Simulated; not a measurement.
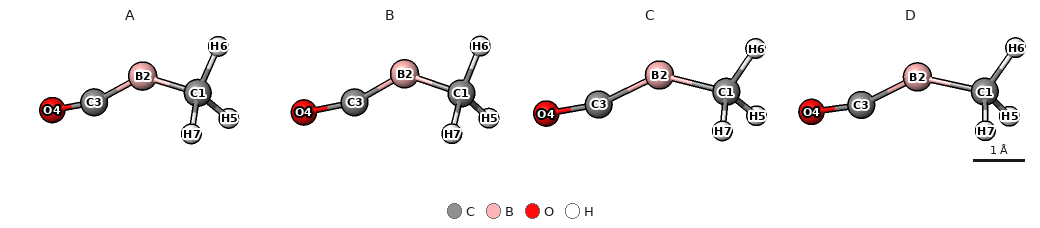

4 geometries from one relaxation of C2H3BO, in shuffled order. A ball-and-stick model, seen at a tilt.



Theory: RKS PBE-D4/def2-SVP. (force threshold 0.03 eV/Å; at most 250 steps)

### Put them in the order of the run, from the start to the converged end.

A, B, D, C. They are steps 0, 1, 3, 10, at +9.266 eV, +2.985 eV, +0.088 eV relative to the last. The atom that moves furthest after the best rigid fit is O4 (0.58 Å). Largest moves by element: O 0.58 Å, H 0.38 Å, C 0.34 Å, B 0.09 Å. Among the contacts that change: C1–B2 1.266 → 1.534 Å, B2–C3 1.196 → 1.460 Å, C3–O4 0.948 → 1.186 Å, C1–H5 1.183 → 1.120 Å. Bond angles that change, for instance: B2–C1–H6 103.2° → 116.0°, H6–C1–H7 116.5° → 110.2°, H5–C1–H6 113.0° → 107.2°. After 8 accepted moves (10 points after the start) the energy has fallen by 9.266 eV. Largest force component: 41 eV/Å at the start, 0.015 eV/Å at the end. The line search rejected the trial steps at points 5, 8 of the run, counted from 0. The run took 12 s on 2 threads of Arm Neoverse V1, with other jobs on the host.
